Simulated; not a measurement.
Single-point calculation, with input and output: TaAs

- system: TaAs (P4/nmm, 4 atoms in the cell)
- method: DFT, PBE, plane waves, PAW

The structure was made by a generator, so it may or may not be a known phase. The run did not end well. Figures and captions count atoms from 1; the log counts them from 0 in places.

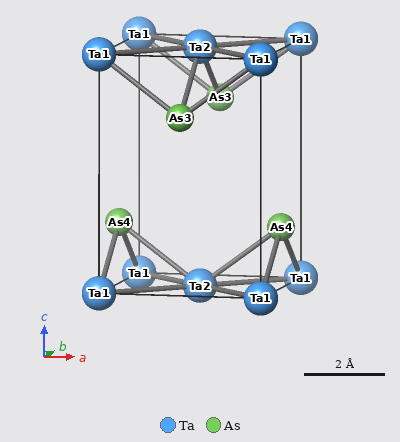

*The structure (ball-and-stick view of the cell of the calculation, seen slightly off an axis; atoms are numbered from 1 in the order of the input).*

**The input**
```yaml
crystal:
  lattice:
    - [4.1820551621, 0.0, 0.0]
    - [0.0, 4.1820551621, 0.0]
    - [0.0, 0.0, 6.0431262967]
  atoms:
    - { symbol: Ta, position: [0.0, 0.0, 0.0] }
    - { symbol: Ta, position: [0.5, 0.5, 0.0] }
    - { symbol: As, position: [0.5, 0.0, 0.7445882959] }
    - { symbol: As, position: [0.0, 0.5, 0.2554117041] }
basis:
  ecutwfc: 420
kpoints:
  mp_grid: { grid: [12, 12, 8] }
hamiltonian:
  xc: pbe
scf:
  occupations: { method: gaussian, width: 0.1 }
  mixing: { algorithm: anderson, beta: 0.95, ndim: 1, preconditioner: none }
  max_iter: 60
output:
  forces: true
  eigenvalues: true
  stress: true
```

Command:
```bash
dft run input.yaml --threads 1 --pin off --max-ram 2048MiB --backend cpu --events-out ev --progress --plain --runs-dir out
```

**What the program printed**
```
Engine: dft, aarch64-unknown-linux-gnu
Pseudopotentials: kind: paw
Pseudopotential: Ta, paw, valence charge 13, recommended cutoff 420 eV (normal), Ta.paw
Pseudopotential: As, paw, valence charge 15, recommended cutoff 420 eV (normal), As.paw
Functional definition: PBE
  parameter kappa = 0.804
  parameter beta = 0.06672455060314922
  exchange = pbe_x(kappa = kappa, mu = beta*pi^2/3)
  correlation = pbe_c(beta = beta)
Crystal: 4 atoms, lattice volume = 105.692 Å³
Basis set: ecut = 420 eV, 2053 PW (Γ), exchange–correlation on 60×60×90 points (8 copies of the dense FFT grid, shifted against one another)
Bands: 34, of which v1, the nominal top of the filled ones, is band 28 counted from 1 (27 counted from 0)
Symmetry: 16 space group operations
Space group: P4/nmm (ITA 129), of the structure as read, at distance tolerance 4.7e-5 Å
k-points: 140 of 1152
Non-local potential: Ta, projectors of the file, l = 0: 3, l = 1: 2, l = 2: 2, l = 3: 1
Non-local potential: As, projectors of the file, l = 0: 2, l = 1: 2, l = 2: 3, l = 3: 1
PAW form: soft (Blöchl's): semilocal exchange-correlation on the pseudo side does not see the compensation charge
PAW one-centre angular grid: Ta, 590 points (default); XC on 64 Gauss nodes
PAW one-centre angular grid: As, 590 points (default); XC on 64 Gauss nodes
Initial density: superposition of atomic densities (neutral atoms: chi_scale 0, normalization atom), corrected by the library's trained network
Initial wavefunctions: pseudopotential atomic-orbital guess
Functional: x = pbe(κ = 0.804, μ = 0.2195149727645171), c = pbe(β = 0.06672455060314922)
SCF iter   1: F=—  HF=-29576.382385 eV  |F-HF|=—  |Δ(HF+E_count)|=         —  Δρ=4.02e-3  dr2=3.80e-2  ethr=1.77e-3  ⟨swp⟩=5.9  Hψ=18674  notcnv=0
SCF iter   2: F=—  HF=-29576.434017 eV  |F-HF|=—  |Δ(HF+E_count)|=   5.16e-2  Δρ=7.40e-3  dr2=2.89e-1  ethr=6.79e-5  ⟨swp⟩=2.4  Hψ=10304  notcnv=0  defer=125
SCF iter   3: F=—  HF=-29577.081408 eV  |F-HF|=—  |Δ(HF+E_count)|=   6.47e-1  Δρ=2.81e-2  dr2=3.75e0  ethr=6.79e-5  ⟨swp⟩=4.0  Hψ=12669  notcnv=0  defer=125
SCF iter   4: F=—  HF=-29585.275686 eV  |F-HF|=—  |Δ(HF+E_count)|=    8.19e0  Δρ=9.25e-2  dr2=4.32e1  ethr=6.79e-5  ⟨swp⟩=4.7  Hψ=16964  notcnv=0  defer=154
SCF iter   5: F=—  HF=-29674.844847 eV  |F-HF|=—  |Δ(HF+E_count)|=    8.96e1  Δρ=3.13e-1  dr2=3.81e2  ethr=6.79e-5  ⟨swp⟩=8.3  Hψ=28668  notcnv=0  defer=127
SCF iter   6: F=—  HF=-30185.283099 eV  |F-HF|=—  |Δ(HF+E_count)|=    5.10e2  Δρ=7.93e-1  dr2=2.88e3  ethr=6.79e-5  ⟨swp⟩=27.9  Hψ=84546  notcnv=0  defer=522
SCF iter   7: F=—  HF=-33723.747143 eV  |F-HF|=—  |Δ(HF+E_count)|=    3.54e3  Δρ=2.15e0  dr2=1.09e4  ethr=6.79e-5  ⟨swp⟩=43.8  Hψ=162481  notcnv=77  defer=717
SCF iter   8: F=—  HF=-41966.093842 eV  |F-HF|=—  |Δ(HF+E_count)|=    8.24e3  Δρ=3.78e0  dr2=2.12e4  ethr=6.79e-5  ⟨swp⟩=36.1  Hψ=159093  notcnv=0  defer=587
```

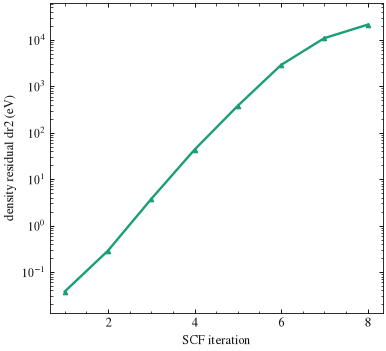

*Convergence of the self-consistent field: density residual dr2 against the SCF iteration.*

The run ended after 8 iterations.

**What the run reported**

| quantity | value |
| --- | --- |
| outcome | stopped at the time limit |
| space group (tolerance 0.01 Å) | P4/nmm (129) |
| hardware | 1 thread of Arm Neoverse V1, 24 GiB of memory available, shared host |
| wall time | 3.4 min |
| peak memory | 0.56 GiB |

**Diagnosis**

The input was spoiled on purpose: mixing far too strong (`scf.mixing`). Undamped mixing lets the charge slosh. The run was cut off by its time limit, so the output is incomplete.
